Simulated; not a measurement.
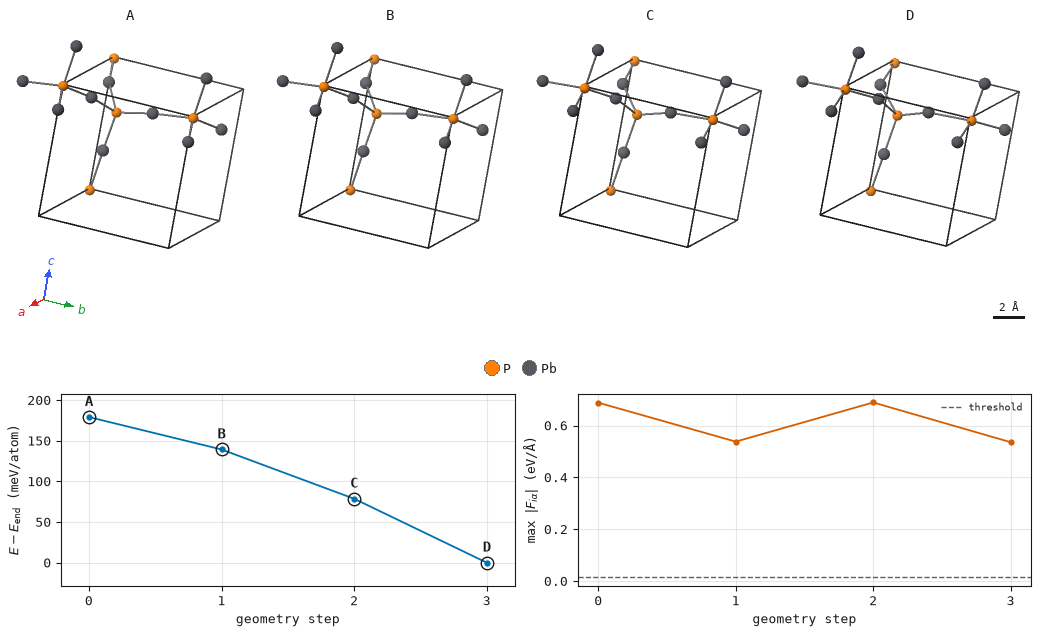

Frames of a relaxation of solid PPb2 (built on the beta-cristobalite_227 type) (coarse preliminary run), marked on the history of the run. A ball-and-stick model of the cell of the calculation, reduced to other axes, seen slightly off an axis. Lengths and directions refer to the drawn axes.

These are results of an electronic-structure code, DFT PBE, scalar-relativistic, plane waves, PAW, not measurements.

Input
```yaml
crystal:
  lattice:
    - [-0.0479586508, 6.3164511792, 6.1409813647]
    - [6.3554386533, -0.1903540881, 6.283376802]
    - [6.2622334794, 6.3656414426, -0.0971489142]
  atoms:
    - { symbol: P, position: [-0.0105845376, 0.0131703891, 1.0034952181] }
    - { symbol: P, position: [0.2258685212, 0.2578336021, 0.2604713082] }
    - { symbol: Pb, position: [0.1525303496, 0.1258307371, 0.0780420232] }
    - { symbol: Pb, position: [0.6170044185, 0.1110435881, 0.1501165988] }
    - { symbol: Pb, position: [0.1440789861, 0.1173129314, 0.6228660351] }
    - { symbol: Pb, position: [0.1211022622, 0.6248087522, 0.1350088166] }
basis:
  ecutwfc: 420
kpoints:
  mp_grid: { grid: [4, 4, 4] }
hamiltonian:
  xc: pbe
scf:
  occupations: { method: gaussian, width: 0.1 }
output:
  forces: true
  stress: true
  eigenvalues: true
relax:
  adjacent_minimum: "off"
  f_tol: 0.015
  max_steps: 120
  cell: { stress_tol: 0.15 }
```

Launched with:
```bash
dft run input.yaml --threads 1 --pin off --max-ram 2560MiB --backend cpu --events-out ev --progress --plain --runs-dir out
```

### What happens along the run?

The run was cut off at its time limit before the relaxation converged, so the last structure is only a point on the way. Pb3 moves most relative to the cell: 0.54 Å roughly along −b. Largest moves by element: Pb 0.54 Å, P 0.35 Å. Cell: a 8.810 → 8.586 Å (−2.5 %), b 8.873 → 8.599 Å (−3.1 %), c 8.939 → 8.677 Å (−2.9 %), α 90.6° → 90.4°, β 118.1° → 117.9°. Volume −7.9 %. Among the contacts that change: P1–Pb3 2.545 → 2.748 Å, P2–Pb5 2.688 → 2.781 Å, P2–Pb3 2.839 → 2.758 Å, P1–Pb5 2.799 → 2.878 Å. Bond angles that change, for instance: P1–Pb3–P2 161.3° → 132.7°, P1–Pb5–P2 168.9° → 141.9°, Pb4–P2–Pb5 98.4° → 72.8°. The space group stays P1 (No. 1). The energy falls by 179 meV per atom in 3 geometry steps. Largest force component: 0.69 eV/Å at the start, 0.54 eV/Å at the end. Pressure: −0.16 GPa at the start and −0.80 GPa at the end. From step 0 to 1: Pb3 moves most (0.20 Å), volume −1.7 %, energy −39.9 meV per atom. From step 1 to 2: Pb3 moves most (0.19 Å), volume −2.5 %, energy −60.6 meV per atom. From step 2 to 3: Pb4 moves most (0.19 Å), volume −3.9 %, energy −78.7 meV per atom.

Cost: the PBE cell relaxation behind this (6 atoms in its input) was stopped at its time limit after 3 min of wall time on one thread of Intel Xeon 6975P-C (Granite Rapids), with a peak memory of 0.94 GiB. The host was shared with other jobs. The program was a development build.
